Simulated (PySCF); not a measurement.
NMR shielding calculation of C$_{7}$H$_{9}$FSeSi

System: C$_{7}$H$_{9}$FSeSi, SMILES FC1=CC(C2C[Se]C2)=C[SiH2]1.
Method: GIAO B97-2/pcSseg-1 NMR shielding, non-relativistic, IEF-PCM dichloromethane (PySCF 2.14.0).

The geometry comes from this level: GFN2-xTB. Figures and captions count atoms from 1; the log counts them from 0 in places.

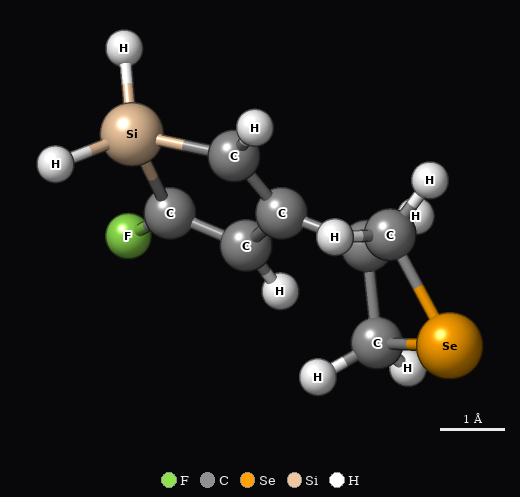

*The input geometry (ball-and-stick view, seen at a tilt).*

Bond lengths as drawn: C–C 1.34 to 1.54 Å, C–F 1.35 Å, C–H 1.08 to 1.10 Å, C–Se 1.98 Å, C–Si 1.88 to 1.90 Å and H–Si 1.46 Å.

**Input file**
```
{"job": {"xc": "B97-2", "basis": "pcSseg-1", "solvent": "dichloromethane", "kind": "nmr", "pop": true}, "charge": 0, "multiplicity": 1}
F      3.132117     1.884090    -0.940844
C      2.286022     0.931421    -0.502209
C      0.975119     0.976656    -0.751458
C      0.214649    -0.143700    -0.198225
C     -1.263871    -0.172144    -0.432074
C     -1.987252     1.153137    -0.152605
Se    -3.596821     0.221190     0.532708
C     -2.091636    -1.068159     0.493412
C      0.924893    -1.066076     0.473672
Si     2.748817    -0.610356     0.510730
H      0.483906     1.756109    -1.312866
H     -1.445063    -0.461571    -1.474072
H     -1.526527     1.724884     0.652691
H     -2.180227     1.792428    -1.011259
H     -1.668925    -1.149764     1.494154
H     -2.354058    -2.050856     0.108365
H      0.461414    -1.936659     0.906071
H      3.258115    -0.258787     1.833680
H      3.619525    -1.512592    -0.237334
```

The first line tells a small driver script what to run in PySCF; the rest is the geometry in Å.

Run as:
```bash
OMP_NUM_THREADS=1 python <driver script> task.json out
```

**Log**
```
coarse grid: 77552 points
cycle   1  E = -3063.1294718783  dE =  3.976e-01  |g| = 7.733e-01  |ddm| = 4.389e+00
cycle   2  E = -3063.0887194438  dE =  4.075e-02  |g| = 7.514e-01  |ddm| = 1.001e+00
cycle   3  E = -3063.1849439899  dE = -9.622e-02  |g| = 2.131e-01  |ddm| = 7.288e-01
cycle   4  E = -3063.1952522398  dE = -1.031e-02  |g| = 6.197e-02  |ddm| = 2.220e-01
cycle   5  E = -3063.1961643552  dE = -9.121e-04  |g| = 1.306e-02  |ddm| = 6.520e-02
cycle   6  E = -3063.1961919558  dE = -2.760e-05  |g| = 5.023e-03  |ddm| = 1.481e-02
cycle   7  E = -3063.1961977282  dE = -5.772e-06  |g| = 9.347e-04  |ddm| = 5.490e-03
final grid: 163408 points
cycle   8  E = -3063.1961589740  dE =  4.649e-08  |g| = 1.244e-03  |ddm| = 3.784e-03
cycle   9  E = -3063.1961584584  dE =  5.156e-07  |g| = 1.929e-03  |ddm| = 3.324e-03
cycle  10  E = -3063.1961593632  dE = -9.048e-07  |g| = 2.331e-04  |ddm| = 1.976e-03
cycle  11  E = -3063.1961593753  dE = -1.208e-08  |g| = 3.544e-05  |ddm| = 2.219e-04
cycle  12  E = -3063.1961593756  dE = -2.719e-10  |g| = 1.219e-05  |ddm| = 4.004e-05
```

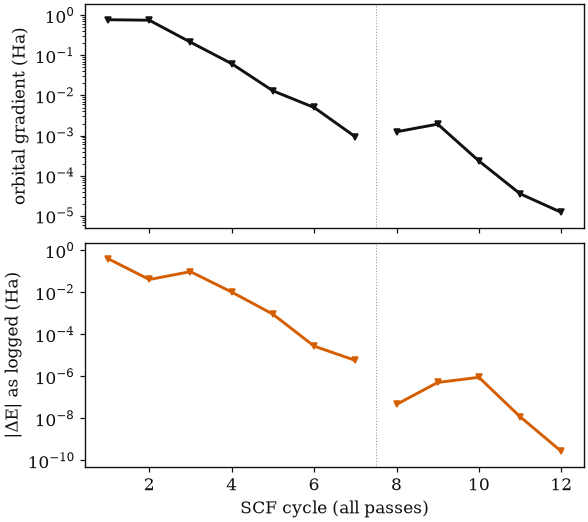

*Convergence of the self-consistent field: orbital gradient and size of the energy change against the SCF cycle. The dotted line marks the change from a coarse to the final integration grid.*

The first 7 cycles use a coarse grid, the final grid takes over at cycle 8, and the field converges after 12 cycles in all.

```
converged SCF energy = -3063.1961593756

GIAO shielding tensors (ppm)
atom      isotropic    diamagn.    paramagn.     s11        s22        s33       span
  0 F      297.263     472.201    -174.938    175.405    256.872    459.513    284.108
  1 C        1.105     259.930    -258.825    -84.257     35.219     52.353    136.610
  2 C       59.072     252.626    -193.554    -48.079     83.515    141.782    189.861
  3 C       16.948     260.242    -243.293   -102.307     22.371    130.781    233.089
  4 C      139.836     242.673    -102.837    113.672    139.524    166.311     52.640
  5 C      152.320     247.422     -95.102    129.629    144.955    182.377     52.748
  6 Se    1631.807    3001.332   -1369.526    897.216   1582.956   2415.248   1518.031
  7 C      152.578     246.721     -94.143    132.589    142.696    182.448     49.859
  8 C       78.971     255.911    -176.940    -16.037     81.813    171.137    187.174
  9 Si     411.081     881.497    -470.416    376.118    403.106    454.018     77.901
 10 H       25.437      32.632      -7.195     21.886     23.876     30.550      8.664
 11 H       27.493      30.008      -2.515     24.768     27.345     30.364      5.596
 12 H       28.169      30.014      -1.845     23.588     27.755     33.163      9.575
 13 H       28.537      29.523      -0.986     23.329     26.817     35.465     12.136
 14 H       27.822      30.237      -2.415     23.233     26.995     33.237     10.004
 15 H       28.514      29.277      -0.763     23.513     26.661     35.368     11.855
 16 H       26.766      33.624      -6.858     24.449     25.086     30.763      6.314
 17 H       27.177      28.528      -1.351     24.356     24.809     32.368      8.012
 18 H       27.276      28.369      -1.093     24.389     24.647     32.792      8.403
```

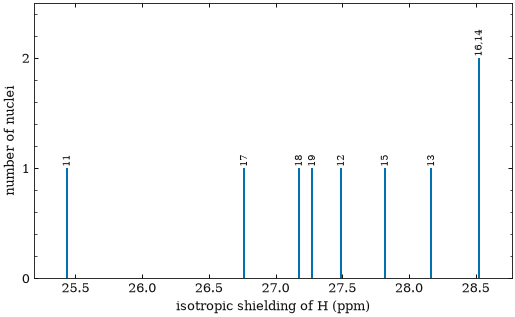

*Isotropic shieldings of the hydrogen nuclei in this fixed geometry, labelled by atom number; shielding grows to the right, so chemical shift grows to the left.*

The least shielded is H11 (25.4 ppm), the most shielded H14 (28.5 ppm).

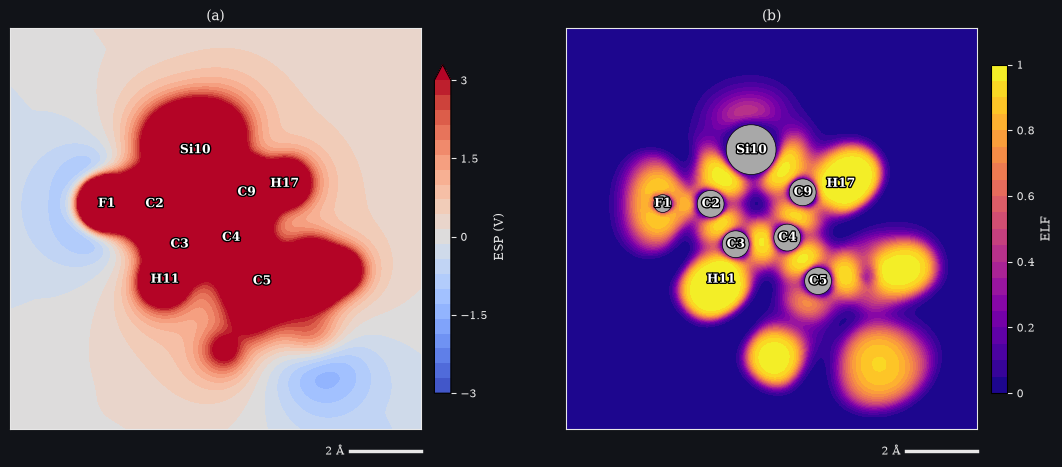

*(a) electrostatic potential; (b) ELF on the plane of atoms C2, Si10 and C9. Grey discs, where drawn, cover atomic cores.*

C–C (1.34 Å): the ELF peaks at about 0.95 between the atoms; a multiple bond by its length, whose ELF region spreads away from the axis. C–F (1.35 Å): the ELF peaks at about 0.85 between the atoms, which marks a polar covalent bond. C–Si (1.88 Å): the ELF peaks at about 0.95 between the atoms (a covalent bond). C–H (1.08 Å): the ELF climbs to about 1 towards the hydrogen, as it does in any bond to H; a covalent bond by its length.

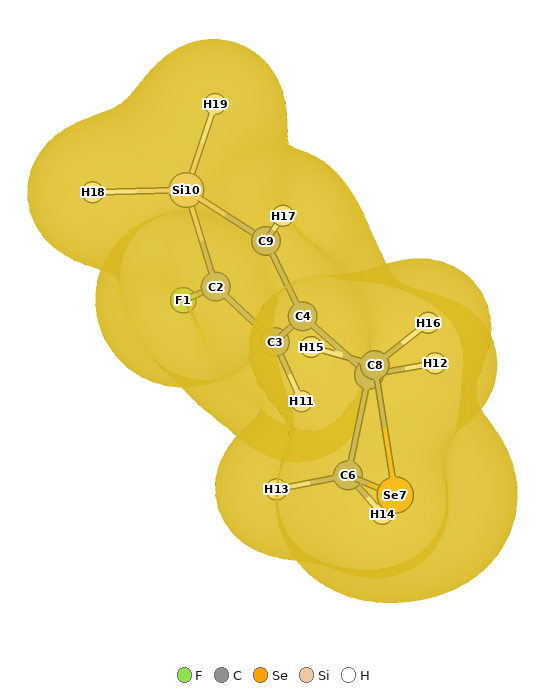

*Isosurface of the electron density at 0.05 e/Å³ (yellow), seen at an oblique angle.*

At this value the surface is in one piece. On the grid the lowest density along these lines, outside the cores, is 2.3 e/Å³ (C–C, 1.34 Å), 1.7 e/Å³ (C–F, 1.35 Å), 0.8 e/Å³ (C–Si, 1.88 Å) and 0.93 e/Å³ (C–Se, 1.98 Å).

**Summary**

| quantity | value |
| --- | --- |
| outcome | converged |
| total energy | −3063.196159 hartree |
| HOMO | −5.99 eV |
| LUMO | −1.49 eV |
| dipole moment | 1.78 D |
| isotropic shielding, F | 297.3 ppm |
| isotropic shielding, C | 1.1 to 152.6 ppm |
| isotropic shielding, Se | 1631.8 ppm |
| isotropic shielding, Si | 411.1 ppm |
| isotropic shielding, H | 25.4 to 28.5 ppm |
| hardware | 1 CPU thread, shared host |
| wall time | 78 s |
| peak memory | 1.3 GiB |

Spin–orbit coupling is left out, which matters for the heavy atoms.

Hardware used: one thread of AMD EPYC 7B13. The machine was shared with other jobs.
